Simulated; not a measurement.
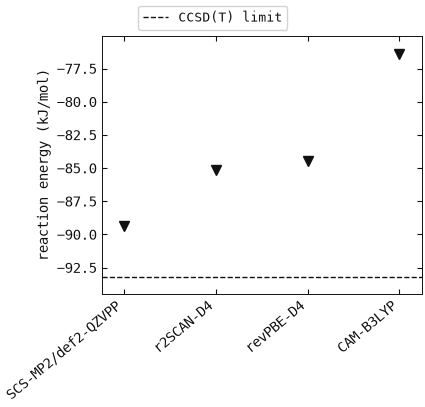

Electronic reaction energy of SnH₃OCl ([OH][SnH2][Cl]) + HI (I) → SnH₂ICl ([Cl][SnH2][I]) + H₂O (O) (SMILES in brackets) at several levels (functionals in def2-TZVPP unless a basis is named), isolated molecules at PBE0-D4 triple-zeta geometries, minima by their frequencies, no zero-point or thermal terms. The line is frozen-core CCSD(T) at the basis limit (MP2 extrapolated from triple and quadruple zeta, plus CCSD(T) less MP2 in a smaller set). No dispersion term is added to CAM-B3LYP. The distance of SCS-MP2/def2-QZVPP to the limit includes basis error. Core potentials past Kr. The limit lies 13.3 kJ/mol from CCSD(T)/def2-TZVPP, so the line itself is uncertain by a part of that.

### What range do the values span, the line included?

From −93.2 kJ/mol (CCSD(T) limit) to −76.4 kJ/mol (CAM-B3LYP).

### What do zero-point energy and temperature add?

Zero-point change 9.7 kJ/mol; at 298.15 K and 1 bar the CCSD(T) limit plus thermal terms gives an enthalpy of reaction of −82.6 and a free energy of −83.0 kJ/mol (harmonic PBE0-D4 modes, ideal gas).

Known limits of this run: outer-core shells are correlated without core-valence functions, which makes the correlated values less sure; spin-orbit coupling is left out, and with Sn and I it can shift these values.
